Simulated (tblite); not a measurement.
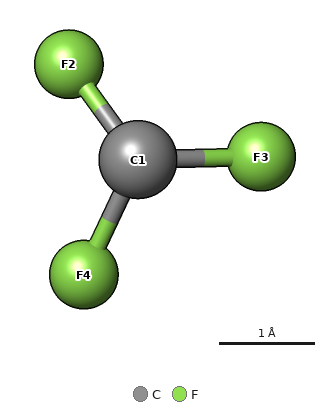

Figure 1. The structure as given in the input (ball-and-stick view, seen on its broad side; atoms are numbered from 1 in the order of the input). Bond lengths as drawn: C–F 1.37 to 1.39 Å.

**Geometry relaxation, with input and output: CF3**

System: CF3, multiplicity 2.
Method: GFN2-xTB geometry optimisation, gas phase (tblite 0.8.0).

The program's output
```
step      E/eV     max force
  0    -441.88732    3.440
  1    -442.15854    1.094
  2    -442.17814    0.333
  3    -442.18080    0.185
  4    -442.18353    0.068
  5    -442.18365    0.018
  6    -442.18365    0.006
```

Trajectory as extended XYZ (Å, eV, eV/Å), 7 frames, from step=0 to step=6
```
4
Properties=species:S:1:pos:R:3:forces:R:3 step=0 energy=-441.88732
C    -0.0011    0.0015    0.3617    0.0880  -0.3020  -3.4260
F    -0.5546    1.1570   -0.1297    0.8970  -1.7110   1.0830
F     1.2932   -0.1216   -0.1312   -2.2400   0.2550   1.1730
F    -0.7432   -1.0656   -0.1254    1.2550   1.7580   1.1700
4
Properties=species:S:1:pos:R:3:forces:R:3 step=1 energy=-442.15854
C     0.0001   -0.0028    0.3128    0.0730  -0.1720  -1.0780
F    -0.5418    1.1326   -0.1143    0.1930  -0.2490   0.3200
F     1.2612   -0.1180   -0.1144   -0.5420   0.0840   0.3810
F    -0.7253   -1.0404   -0.1087    0.2760   0.3380   0.3770
4
Properties=species:S:1:pos:R:3:forces:R:3 step=2 energy=-442.17814
C     0.0015   -0.0062    0.2915   -0.0580   0.0460  -0.1070
F    -0.5379    1.1275   -0.1079   -0.0570   0.2430   0.0490
F     1.2504   -0.1163   -0.1069    0.2810  -0.0020   0.0230
F    -0.7198   -1.0337   -0.1013   -0.1650  -0.2870   0.0360
4
Properties=species:S:1:pos:R:3:forces:R:3 step=3 energy=-442.18080
C     0.0008   -0.0057    0.2893   -0.0270  -0.0010  -0.1490
F    -0.5385    1.1304   -0.1070   -0.0250   0.1510   0.0520
F     1.2536   -0.1163   -0.1063    0.1340   0.0070   0.0440
F    -0.7217   -1.0371   -0.1005   -0.0820  -0.1570   0.0540
4
Properties=species:S:1:pos:R:3:forces:R:3 step=4 energy=-442.18353
C    -0.0004   -0.0059    0.2799   -0.0010  -0.0170  -0.0660
F    -0.5392    1.1368   -0.1039    0.0160   0.0000   0.0190
F     1.2589   -0.1158   -0.1034   -0.0300   0.0100   0.0220
F    -0.7250   -1.0438   -0.0972    0.0150   0.0080   0.0250
4
Properties=species:S:1:pos:R:3:forces:R:3 step=5 energy=-442.18365
C    -0.0006   -0.0061    0.2776   -0.0020  -0.0070  -0.0130
F    -0.5390    1.1376   -0.1031    0.0100  -0.0020   0.0030
F     1.2591   -0.1155   -0.1027   -0.0160   0.0050   0.0040
F    -0.7252   -1.0446   -0.0964    0.0080   0.0040   0.0060
4
Properties=species:S:1:pos:R:3:forces:R:3 step=6 energy=-442.18365
C    -0.0007   -0.0062    0.2771   -0.0030  -0.0010   0.0020
F    -0.5389    1.1377   -0.1030    0.0060   0.0020  -0.0010
F     1.2589   -0.1154   -0.1026   -0.0050   0.0030  -0.0010
F    -0.7251   -1.0447   -0.0962    0.0020  -0.0030   0.0000
```

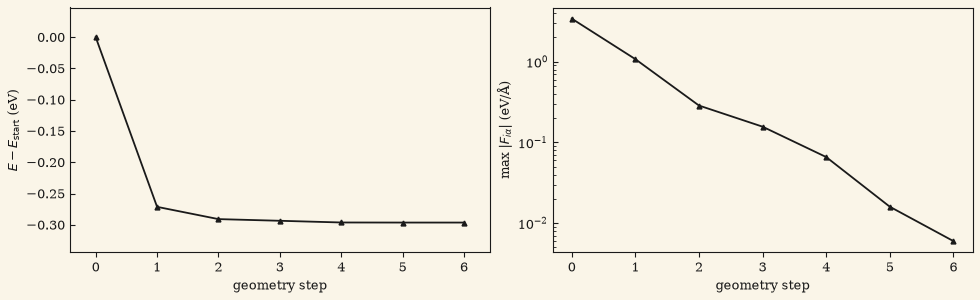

Figure 2. Progress of the relaxation, step by step (steps are counted from 0).

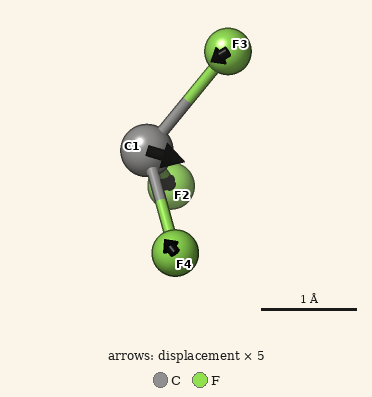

Figure 3. The starting structure with the displacements as black arrows, magnified 5 times (ball-and-stick view, seen at an oblique angle). The two geometries are laid on each other by the best rigid fit. The atom that moves furthest after the best rigid fit is C1 (0.085 Å). Largest moves by element: C 0.085 Å, F 0.045 Å. Among the contacts that change: C1–F3 1.390 → 1.320 Å, C1–F2 1.372 → 1.320 Å. Among the angles that change: F2–C1–F4 107.8° → 112.1°, F2–C1–F3 108.8° → 112.2°. After 6 geometry steps the energy has fallen by 0.296 eV. The largest force component goes from 3.4 to 0.006 eV/Å. (Atoms are counted from 1 in the order of the input.)

This output came from the following input.

Input file
```
{"job": {"kind": "relax", "xc": "GFN2-xTB", "basis": "xTB"}, "charge": 0, "multiplicity": 2}
C     -0.001144     0.001499     0.361744
F     -0.554593     1.157004    -0.129731
F      1.293211    -0.121594    -0.131179
F     -0.743217    -1.065554    -0.125429
```

The first line tells a small driver script what to run in tblite; the rest is the geometry in Å.

Launch command:
```bash
OMP_NUM_THREADS=1 python <driver script> task.json out
```

Summary

```json
{"quantity": "outcome", "value": "converged"}
{"quantity": "total energy", "value": "−442.1837 eV"}
{"quantity": "hardware", "value": "1 CPU thread, shared host"}
{"quantity": "peak memory", "value": "0.18 GiB"}
```

Cost: the GFN2-xTB geometry optimisation behind this (4 atoms in its input) took 0.03 s (wall time) on one thread of Arm Neoverse V2. The machine was shared with other jobs, which can slow a run.
